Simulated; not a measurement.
# C2H3F3 (1,1,2-trifluoroethane) at PBE/def2-SVP

What is the vertical singlet–triplet gap of C2H3F3 (1,1,2-trifluoroethane) at PBE/def2-SVP? 

The results are computed with an electronic-structure code.

54 further runs of the same task are left out: 54 set aside as unsound or not needed.

## 1. The structure to begin with

C2H3F3: 8 atoms, total charge 0, spin state singlet. SMILES: `FCC(F)F`. The coordinates come from a PBE0-D4/def2-TZVP relaxation. This is one conformer, not always the lowest.

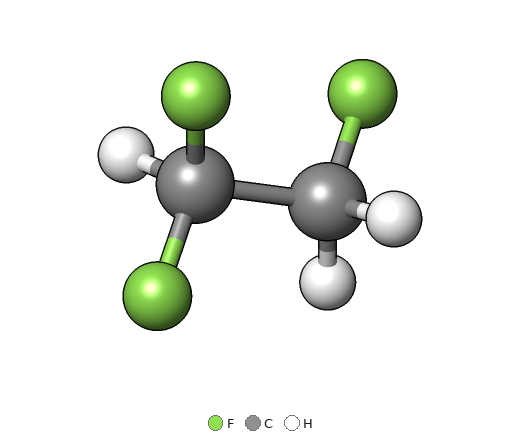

The structure, seen from a chosen angle (fluorine green, carbon grey, hydrogen white).

## 2. The energy at PBE/def2-SVP

job.yaml reads:

```yaml
crystal:
  periodic: [false, false, false]
  atoms:
    - {symbol: F, position_ang: [-1.142800, -0.681000, 1.163100]}
    - {symbol: C, position_ang: [-0.188200, 0.195100, 0.711800]}
    - {symbol: C, position_ang: [0.172900, -0.152400, -0.711300]}
    - {symbol: F, position_ang: [0.824200, -1.335800, -0.756500]}
    - {symbol: F, position_ang: [1.011700, 0.803600, -1.182200]}
    - {symbol: H, position_ang: [0.701700, 0.118900, 1.342500]}
    - {symbol: H, position_ang: [-0.588500, 1.211500, 0.747300]}
    - {symbol: H, position_ang: [-0.698800, -0.217000, -1.370500]}
basis:
  gaussian: {orbitals: def2-SVP}
hamiltonian: {xc: {name: PBE}}
accuracy: high
output: {orbitals: {seedname: orbitals}}
```

Command:

```
$ dft run job.yaml --threads 1 --pin off --max-ram 3480MiB --events-out events.jsonl --progress --plain --runs-dir runs
```

The log of the run:

```text
Warning: RAYON_NUM_THREADS=1 ignored (pool sized by the plan → 1); use --threads N
Functional definition: PBE
  name "PBE"
  parameter kappa = 0.804
  parameter beta = 0.06672455060314922
  exchange = pbe_x(kappa = kappa, mu = beta*pi^2/3)
  correlation = pbe_c(beta = beta)
1972 factors; integrals over basis functions are off by at most 3.4e-9 eV
mean field evaluation 1: about -10252.0374 eV, gradient 3.7e1 eV
mean field evaluation 2: about -10251.3397 eV, gradient 4.2e1 eV
mean field evaluation 4: about -10254.8320 eV, gradient 2.4e0 eV
mean field evaluation 8: about -10254.8343 eV, gradient 1.6e-1 eV
mean field evaluation 16: about -10254.8344 eV, gradient 2.1e-5 eV
mean field -10254.83438790 eV, -376.8582127790 hartree, gradient 1.2e-8 eV, S^2 0.000000; 0 other end points of the search recorded, 0 dependent functions left out
reference -10254.83439035 eV, -376.8582128689 hartree; 21, 21 occupied and 64, 64 virtual orbitals, 1972 factors
Total energy: -10254.83439035 eV, -376.8582128689 hartree
```

It took 5.7 s on 1 thread of Arm Neoverse V1, shared host; peak memory 0.21 GiB.

## 3. The triplet at the same level

molecule.yaml reads:

```yaml
basis:
  gaussian:
    orbitals: def2-SVP
crystal:
  periodic: [false, false, false]
  atoms:
    - symbol: F
      position_ang: [-1.142800, -0.681000, 1.163100]
    - symbol: C
      position_ang: [-0.188200, 0.195100, 0.711800]
    - symbol: C
      position_ang: [0.172900, -0.152400, -0.711300]
    - symbol: F
      position_ang: [0.824200, -1.335800, -0.756500]
    - symbol: F
      position_ang: [1.011700, 0.803600, -1.182200]
    - symbol: H
      position_ang: [0.701700, 0.118900, 1.342500]
    - symbol: H
      position_ang: [-0.588500, 1.211500, 0.747300]
    - symbol: H
      position_ang: [-0.698800, -0.217000, -1.370500]
magnetization:
  spin_polarized: true
  initial_magnetization: 2
hamiltonian:
  xc: {name: PBE}
accuracy: high
output: {orbitals: {seedname: orbitals}}
```

Command:

```
$ dft run molecule.yaml --threads 1 --pin off --max-ram 3480MiB --events-out events.jsonl --progress --plain --runs-dir runs
```

The log of the run:

```text
Warning: RAYON_NUM_THREADS=1 ignored (pool sized by the plan → 1); use --threads N
Functional definition: PBE
  name "PBE"
  parameter kappa = 0.804
  parameter beta = 0.06672455060314922
  exchange = pbe_x(kappa = kappa, mu = beta*pi^2/3)
  correlation = pbe_c(beta = beta)
1972 factors; integrals over basis functions are off by at most 3.4e-9 eV
mean field evaluation 1: about -10242.3422 eV, gradient 2.9e1 eV
mean field evaluation 2: about -10230.2890 eV, gradient 5.1e1 eV
mean field evaluation 4: about -10246.2990 eV, gradient 8.4e0 eV
mean field evaluation 8: about -10246.5832 eV, gradient 4.1e-1 eV
mean field evaluation 16: about -10246.5778 eV, gradient 1.3e-3 eV
mean field evaluation 32: about -10244.7164 eV, gradient 1.0e1 eV
mean field evaluation 64: about -10245.8715 eV, gradient 2.7e0 eV
mean field -10246.57778918 eV, -376.5547883725 hartree, gradient 6.1e-8 eV, S^2 2.001223; 8 other end points of the search recorded, 0 dependent functions left out
reference -10246.57779178 eV, -376.5547884682 hartree; 22, 20 occupied and 63, 65 virtual orbitals, 1972 factors
Total energy: -10246.57779178 eV, -376.5547884682 hartree
```

It took 16 s on 1 thread of Arm Neoverse V1, shared host; peak memory 0.28 GiB.

## 4. Outcome

At PBE/def2-SVP:

| quantity | value |
| --- | --- |
| singlet: total energy | -376.85821 Eh |
| singlet: HOMO energy | -7.61 eV |
| singlet: LUMO energy | 0.91 eV |
| singlet: HOMO–LUMO gap | 8.52 eV |
| triplet: total energy | -376.55479 Eh |
| triplet: HOMO energy (highest over α and β) | 0.34 eV |
| triplet: ⟨S²⟩ | 2.001 |
| vertical energy of the triplet above the singlet | 8.257 eV |

In words: At this shape the triplet lies 8.26 eV (190 kcal/mol) above the singlet.
